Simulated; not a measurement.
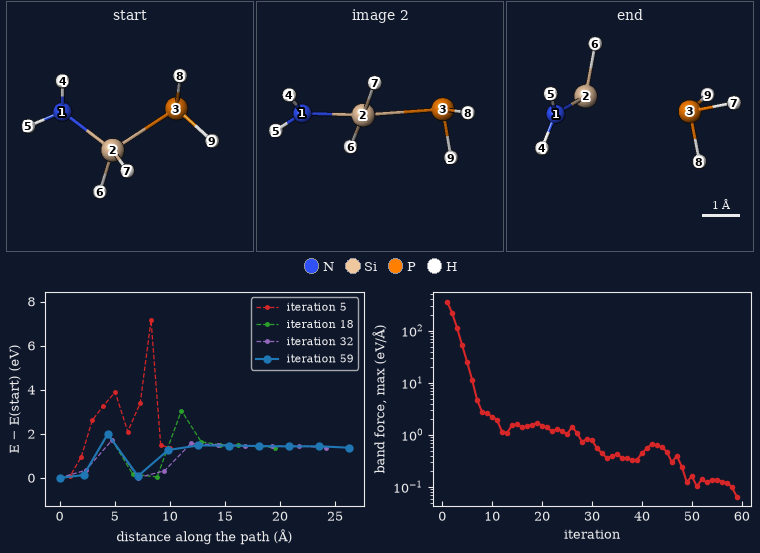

A nudged-elastic-band calculation for SiPNH6. Images are numbered from 0 (start) to 10 (end). The plot follows the band through its iterations. The picture is a ball-and-stick view, seen face on.

Level of theory: RKS B3LYP/def2-SVP. Run with 9 movable images; climbing image; force threshold 0.05 eV/Å; iteration limit 59; starting path through a guess of the saddle point.

### Judge this run.

The result isn't final. The band hadn't converged when the run stopped after 59 iterations. The largest component of the band force went from 370 to 0.066 eV/Å. The barrier read from it is provisional, though the highest image hardly moved in the last two iterations. The first iteration put the highest image at 82.15 eV. Relative to the start the highest point is image 2 at +2.00 eV and the end lies at +1.37 eV, but the profile dips to +0.08 eV at image 3 on the way, so there may be more than one step; on an unconverged band the side maxima are provisional.

The B3LYP/def2-SVP path search behind this (9 atoms in its input) lasted 22 min of wall time on one thread of Arm Neoverse V1, with a peak memory of 0.19 GiB. The host was shared, so the time is rough. The program was a development build.
